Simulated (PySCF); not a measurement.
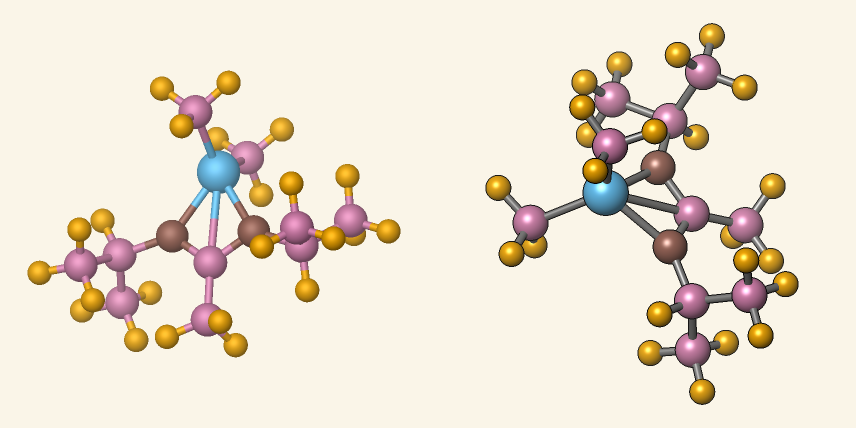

The same structure drawn twice, from different directions. Colours: aluminium blue, carbon pink, hydrogen orange, nitrogen brown.

The geometry was computed by an optimisation with PBE0-D3(BJ)/def2-SVP. No frequency run is at hand to confirm it as a minimum.

Describe the molecule.

The molecule is C₁₀H₂₃AlN₂. This geometry has C1 symmetry.

Timing: the PBE0-D3(BJ)/def2-SVP geometry optimisation behind this (36 atoms in its input) took 9.6 min (wall time) on 2 threads of Intel Xeon Platinum 8259CL, with a peak memory of 2.7 GiB. The host was shared with other jobs.
